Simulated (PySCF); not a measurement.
## Geometry relaxation, with input and output: AlCl₃ (charge +1) (part 1 of 3)

System: AlCl₃, charge +1, multiplicity 2.
Method: HF/6-31G*, UHF (PySCF 2.14.0).

The atoms were displaced at random from an optimised geometry. The geometry is that of the parent species in another charge or spin state.

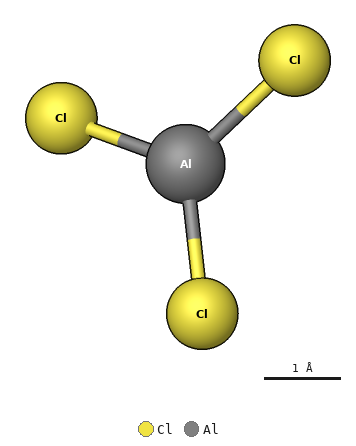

**Figure 1.** The input geometry (ball-and-stick view, seen at a tilt). Sticks mark near contacts.

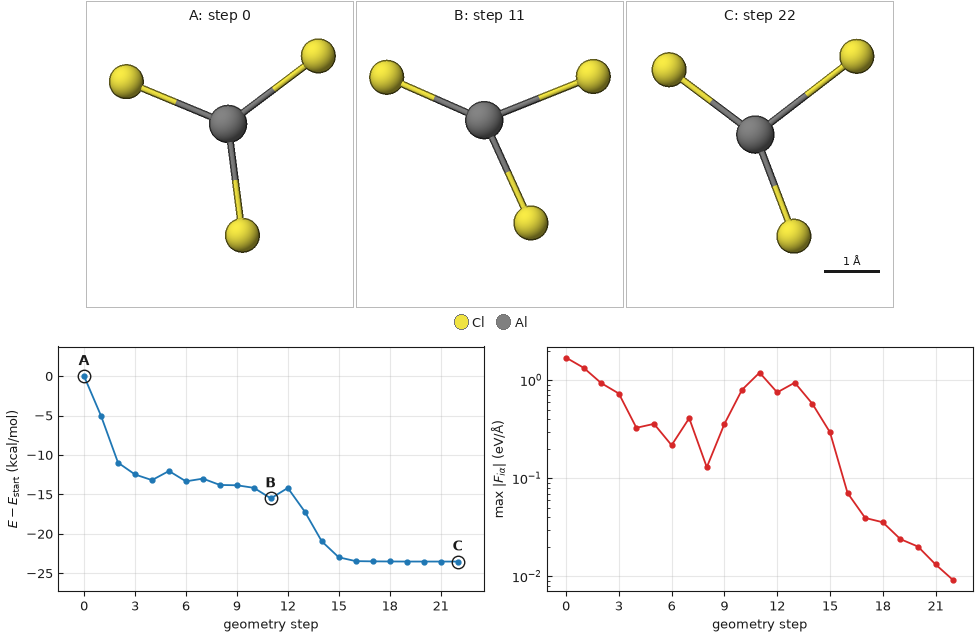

**Figure 2.** Frames of the relaxation (ball-and-stick view, seen at a tilt) above the curves, on which the letters mark them (steps are counted from 0).

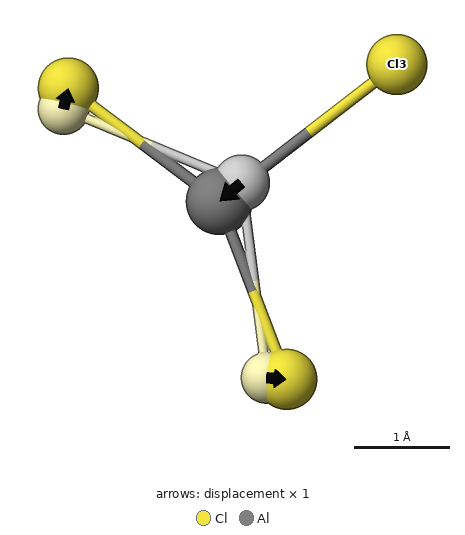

**Figure 3.** Start (faint) and end (solid) with the displacements as black arrows, at true length (ball-and-stick view, seen at a tilt). The two geometries are laid on each other by the best rigid fit. The atom that moves furthest after the best rigid fit is Al2 (0.31 Å). Largest moves by element: Al 0.31 Å, Cl 0.23 Å. Among the contacts that change: Al2–Cl3 2.091 → 2.370 Å, Cl1–Al2 2.081 → 2.020 Å, Al2–Cl4 2.059 → 2.020 Å. Among the angles that change: Cl1–Al2–Cl4 120.4° → 148.0°, Cl3–Al2–Cl4 120.9° → 106.0°, Cl1–Al2–Cl3 118.6° → 106.0°. The energy falls by 23.5 kcal/mol in 22 geometry steps. The largest force component goes from 1.7 to 0.0092 eV/Å. (Atoms are counted from 1 in the order of the input.)

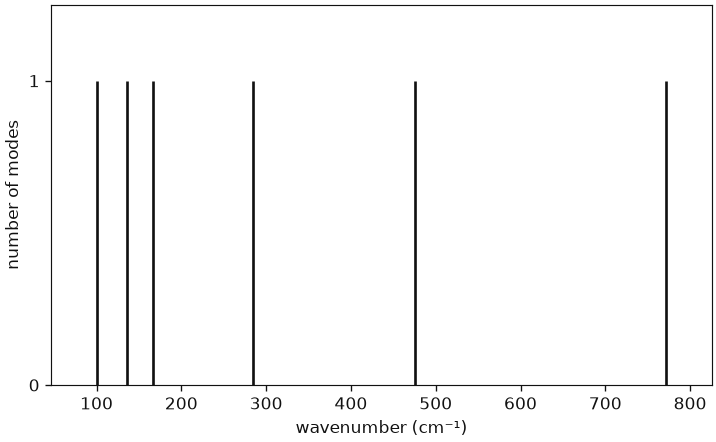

**Figure 4.** Harmonic vibrational wavenumbers from the force constants; neighbouring modes closer than 3 cm⁻¹ are counted in one stick. 6 modes from 100 to 772 cm⁻¹, none imaginary.

The input that produced these results follows, with the program's output.

### The input (job.py)
```python
from pyscf import gto, scf, symm
from pyscf.hessian import thermo
from pyscf.geomopt.geometric_solver import kernel as optimise

mol = gto.Mole()
mol.atom = [
    ('Cl', (-1.147189, -0.112841, 1.748068)),
    ('Al', (-0.029104, 0.010046, -0.002990)),
    ('Cl', (1.741887, -1.093585, -0.140338)),
    ('Cl', (-0.625451, 1.247739, -1.536869)),
]
mol.charge = 1
mol.max_memory = 1860
mol.spin = 1
mol.basis = '6-31g*'
mol.verbose = 3
mol.build()

mf = scf.UHF(mol)
mf.conv_tol = 1e-10
mf = mf.newton()
converged, mol_eq = optimise(mf, maxsteps=80)
print('converged:', converged)
print(mol_eq.tostring())

mf.reset(mol_eq)
mol = mol_eq
mf.kernel()
e_final = mf.e_tot
print('Final energy', e_final)
hess = mf.Hessian().kernel()
modes = thermo.harmonic_analysis(mol, hess)
thermo.dump_normal_mode(mol, modes)
symm.geom.TOLERANCE = 1e-3  # for the symmetry number
th = thermo.thermo(mf, modes['freq_au'], 298.15, 101325)
thermo.dump_thermo(mol, th)
```

Command:
```bash
OMP_NUM_THREADS=1 python job.py
```

### Output
```
[file] SyntaxWarning: invalid escape sequence '\W'
  S = {(paw_set(r)[0], bool(re.search(r"spin_orbit\W+true|paw_fr", str((r.get("files") or {}).get("input") or "")) or re.search("(?i)spin.orbit\W+(value\W+)?(true|yes)|value\W+spin-orbit", json.dumps(r.get("inputs"), default=str)))) for r in records}

#|     Arguments passed to driver run_optimizer():      |#
customengine              <pyscf.geomopt.geometric_solver.PySCFEngine object>
maxiter                   80
----------------------------------------------------------
Custom engine selected.
Bonds will be generated from interatomic distances less than 1.20 times sum of covalent radii
12 internal coordinates being used (instead of 12 Cartesians)
Internal coordinate system (atoms numbered from 1):
Distance 1-2
Distance 2-3
Distance 2-4
Angle 1-2-4
Angle 3-2-4
Out-of-Plane 2-1-3-4
Translation-X 1-4
Translation-Y 1-4
Translation-Z 1-4
Rotation-A 1-4
Rotation-B 1-4
Rotation-C 1-4
<class 'geometric.internal.Distance'> : 3
<class 'geometric.internal.Angle'> : 2
<class 'geometric.internal.OutOfPlane'> : 1
<class 'geometric.internal.TranslationX'> : 1
<class 'geometric.internal.TranslationY'> : 1
<class 'geometric.internal.TranslationZ'> : 1
<class 'geometric.internal.RotationA'> : 1
<class 'geometric.internal.RotationB'> : 1
<class 'geometric.internal.RotationC'> : 1
> ===== Optimization Info: ====
> Job type: Energy minimization
> Maximum number of optimization cycles: 80
> Initial / maximum trust radius (Angstrom): 0.100 / 0.300
> Convergence Criteria:
> Will converge when all 5 criteria are reached:
>  |Delta-E| < 1.00e-06
>  RMS-Grad  < 3.00e-04
>  Max-Grad  < 4.50e-04
>  RMS-Disp  < 1.20e-03
>  Max-Disp  < 1.80e-03
> === End Optimization Info ===

Geometry optimization cycle 1
Cartesian coordinates (Angstrom)
 Atom        New coordinates             dX        dY        dZ
  Cl  -1.147189  -0.112841   1.748068    0.000000  0.000000  0.000000
  Al  -0.029104   0.010046  -0.002990    0.000000  0.000000  0.000000
  Cl   1.741887  -1.093585  -0.140338    0.000000  0.000000  0.000000
  Cl  -0.625451   1.247739  -1.536869    0.000000  0.000000  0.000000

WARN: Mole.unit (angstrom) is changed to Bohr

WARN: HOMO -0.444495188459171 >= LUMO -0.444495188459171

converged SCF energy = -1620.13505318336  <S^2> = 0.79704614  2S+1 = 2.0465054
--------------- SecondOrderUHF_Scanner gradients ---------------
         x                y                z
0 Cl    -0.0022613501     0.0083011900    -0.0127091554
1 Al     0.0085327112    -0.0241625336     0.0330381751
2 Cl    -0.0024427942     0.0071708036    -0.0101737841
3 Cl    -0.0038285668     0.0086905400    -0.0101552356
----------------------------------------------
cycle 1: E = -1620.13505318  dE = -1620.14  norm(grad) = 0.0483519
Step    0 : Gradient = 2.418e-02/4.181e-02 (rms/max) Energy = -1620.1350531834
Hessian Eigenvalues: 4.50000e-02 5.00000e-02 5.00000e-02 ... 2.59357e-01 2.67347e-01 2.86062e-01

Geometry optimization cycle 2
Cartesian coordinates (Angstrom)
 Atom        New coordinates             dX        dY        dZ
  Cl  -1.052223  -0.180499   1.756990    0.094966 -0.067658  0.008922
  Al  -0.053099   0.054614  -0.064378   -0.023995  0.044568 -0.061388
  Cl   1.689606  -1.110052  -0.037521   -0.052281 -0.016467  0.102817
  Cl  -0.644140   1.287296  -1.587220   -0.018689  0.039557 -0.050351
converged SCF energy = -1620.14307847955  <S^2> = 0.79043678  2S+1 = 2.0400361
--------------- SecondOrderUHF_Scanner gradients ---------------
         x                y                z
0 Cl    -0.0047765984     0.0077592574    -0.0082848624
1 Al     0.0078105432    -0.0201497359     0.0260385353
2 Cl    -0.0000545021     0.0053945052    -0.0098276253
3 Cl    -0.0029794427     0.0069959732    -0.0079260476
----------------------------------------------
cycle 2: E = -1620.14307848  dE = -0.0080253  norm(grad) = 0.0392812
Step    1 : Displace = 9.751e-02/1.169e-01 (rms/max) Trust = 1.000e-01 (=) Grad = 1.964e-02/3.384e-02 (rms/max) E (change) = -1620.1430784795 (-8.025e-03) Quality = 1.253
Hessian Eigenvalues: 3.89082e-02 4.59524e-02 5.00000e-02 ... 2.60465e-01 2.79126e-01 3.02669e-01

Geometry optimization cycle 3
Cartesian coordinates (Angstrom)
 Atom        New coordinates             dX        dY        dZ
  Cl  -0.900909  -0.276683   1.749655    0.151315 -0.096183 -0.007335
  Al  -0.085610   0.110297  -0.143194   -0.032511  0.055683 -0.078816
  Cl   1.595159  -1.121834   0.113901   -0.094447 -0.011782  0.151423
  Cl  -0.668497   1.339578  -1.652491   -0.024356  0.052283 -0.065271
converged SCF energy = -1620.15253316239  <S^2> = 0.7800533  2S+1 = 2.0298308
--------------- SecondOrderUHF_Scanner gradients ---------------
         x                y                z
0 Cl    -0.0044336722     0.0060409236    -0.0052942507
1 Al     0.0057132440    -0.0148462693     0.0181646856
2 Cl     0.0006071202     0.0038457587    -0.0076012694
3 Cl    -0.0018866920     0.0049595870    -0.0052691655
----------------------------------------------
cycle 3: E = -1620.15253316  dE = -0.00945468  norm(grad) = 0.0282143
Step    2 : Displace = 1.433e-01/1.794e-01 (rms/max) Trust = 1.414e-01 (+) Grad = 1.411e-02/2.415e-02 (rms/max) E (change) = -1620.1525331624 (-9.455e-03) Quality = 0.953
Hessian Eigenvalues: 4.50435e-02 5.00000e-02 5.00000e-02 ... 2.60511e-01 2.78974e-01 2.99801e-01

Geometry optimization cycle 4
Cartesian coordinates (Angstrom)
 Atom        New coordinates             dX        dY        dZ
  Cl  -0.686860  -0.399727   1.713244    0.214049 -0.123044 -0.036410
  Al  -0.123047   0.173005  -0.232544   -0.037436  0.062708 -0.089350
  Cl   1.446151  -1.120821   0.313236   -0.149008  0.001013  0.199335
  Cl  -0.696102   1.398902  -1.726066   -0.027605  0.059324 -0.073574
converged SCF energy = -1620.15492131033  <S^2> = 0.76871435  2S+1 = 2.0186276
--------------- SecondOrderUHF_Scanner gradients ---------------
         x                y                z
0 Cl     0.0121168442    -0.0016110059    -0.0119816250
1 Al     0.0026294682    -0.0078186405     0.0082230249
2 Cl    -0.0142309918     0.0071590173     0.0055912503
3 Cl    -0.0005153206     0.0022706291    -0.0018326501
----------------------------------------------
cycle 4: E = -1620.15492131  dE = -0.00238815  norm(grad) = 0.0268784
Step    3 : Displace = 1.919e-01/2.494e-01 (rms/max) Trust = 2.000e-01 (+) Grad = 1.344e-02/1.712e-02 (rms/max) E (change) = -1620.1549213103 (-2.388e-03) Quality = 0.301
Hessian Eigenvalues: 4.42895e-02 5.00000e-02 5.00000e-02 ... 2.70266e-01 2.84566e-01 5.40962e-01

Geometry optimization cycle 5
Cartesian coordinates (Angstrom)
 Atom        New coordinates             dX        dY        dZ
  Cl  -0.789929  -0.396916   1.711050   -0.103069  0.002811 -0.002195
  Al  -0.033437   0.275407  -0.148301    0.089610  0.102402  0.084243
  Cl   1.475970  -1.163099   0.224162    0.029819 -0.042278 -0.089074
  Cl  -0.712461   1.335966  -1.719040   -0.016359 -0.062936  0.007026
converged SCF energy = -1620.15605863622  <S^2> = 0.77241388  2S+1 = 2.0222897
--------------- SecondOrderUHF_Scanner gradients ---------------
         x                y                z
0 Cl     0.0000047551    -0.0001050267    -0.0034045218
1 Al     0.0046346359     0.0008208885     0.0063625520
2 Cl    -0.0029420457     0.0008513578    -0.0013731734
3 Cl    -0.0016973453    -0.0015672196    -0.0015848568
----------------------------------------------
cycle 5: E = -1620.15605864  dE = -0.00113733  norm(grad) = 0.00966191
Step    4 : Displace = 1.126e-01/1.579e-01 (rms/max) Trust = 2.000e-01 (=) Grad = 4.831e-03/7.914e-03 (rms/max) E (change) = -1620.1560586362 (-1.137e-03) Quality = 0.301
Hessian Eigenvalues: 5.00000e-02 5.00000e-02 5.00000e-02 ... 2.70908e-01 2.84811e-01 4.73628e-01

Geometry optimization cycle 6
Cartesian coordinates (Angstrom)
 Atom        New coordinates             dX        dY        dZ
  Cl  -0.824238  -0.283680   1.764647   -0.034309  0.113236  0.053597
  Al  -0.163768   0.048079  -0.228877   -0.130331 -0.227328 -0.080576
  Cl   1.581098  -1.096991   0.186237    0.105128  0.066108 -0.037926
  Cl  -0.652949   1.383950  -1.654136    0.059512  0.047985  0.064904
converged SCF energy = -1620.15421495198  <S^2> = 0.7770863  2S+1 = 2.0269053
--------------- SecondOrderUHF_Scanner gradients ---------------
         x                y                z
0 Cl    -0.0047936882     0.0043342550     0.0027502885
1 Al    -0.0034340071    -0.0069800171    -0.0001676707
2 Cl     0.0065562506     0.0002116307    -0.0038783114
3 Cl     0.0016714447     0.0024341315     0.0012956936
----------------------------------------------
cycle 6: E = -1620.15421495  dE = 0.00184368  norm(grad) = 0.0133543
Step    5 : Displace = 1.718e-01/2.713e-01 (rms/max) Trust = 2.000e-01 (=) Grad = 6.677e-03/7.781e-03 (rms/max) E (change) = -1620.1542149520 (+1.844e-03) Quality = -0.870
Hessian Eigenvalues: 5.00000e-02 5.00000e-02 5.00000e-02 ... 2.70019e-01 2.84774e-01 5.80193e-01

Geometry optimization cycle 7
Cartesian coordinates (Angstrom)
 Atom        New coordinates             dX        dY        dZ
  Cl  -0.788038  -0.329339   1.752149    0.036200 -0.045659 -0.012498
  Al  -0.138164   0.111429  -0.222843    0.025604  0.063350  0.006034
  Cl   1.539120  -1.115689   0.224025   -0.041978 -0.018699  0.037788
  Cl  -0.672775   1.384958  -1.685461   -0.019826  0.001007 -0.031325
converged SCF energy = -1620.15630327844  <S^2> = 0.77442163  2S+1 = 2.0242743
--------------- SecondOrderUHF_Scanner gradients ---------------
         x                y                z
0 Cl    -0.0025212317     0.0022739945     0.0016967936
1 Al    -0.0011367135    -0.0042285152    -0.0003632589
2 Cl     0.0028335844     0.0005456212    -0.0020476192
3 Cl     0.0008243608     0.0014088995     0.0007140844
----------------------------------------------
cycle 7: E = -1620.15630328  dE = -0.00208833  norm(grad) = 0.00702889
Step    6 : Displace = 5.724e-02/6.778e-02 (rms/max) Trust = 8.588e-02 (-) Grad = 3.514e-03/4.394e-03 (rms/max) E (change) = -1620.1563032784 (-2.088e-03) Quality = 1.668
Hessian Eigenvalues: 4.67895e-02 5.00000e-02 5.00000e-02 ... 2.70642e-01 2.84937e-01 4.74270e-01

Geometry optimization cycle 8
Cartesian coordinates (Angstrom)
 Atom        New coordinates             dX        dY        dZ
  Cl  -0.720768  -0.420972   1.711007    0.067270 -0.091633 -0.041142
  Al  -0.071730   0.255634  -0.193324    0.066433  0.144205  0.029519
  Cl   1.445140  -1.152660   0.288469   -0.093980 -0.036970  0.064444
  Cl  -0.712499   1.369357  -1.738281   -0.039724 -0.015601 -0.052821
converged SCF energy = -1620.15575739869  <S^2> = 0.76963185  2S+1 = 2.0195364
```

The PySCF run behind this (4 atoms in its input) took 4.6 min on one thread of Arm Neoverse V1. The host was shared with other jobs, which can slow a run.
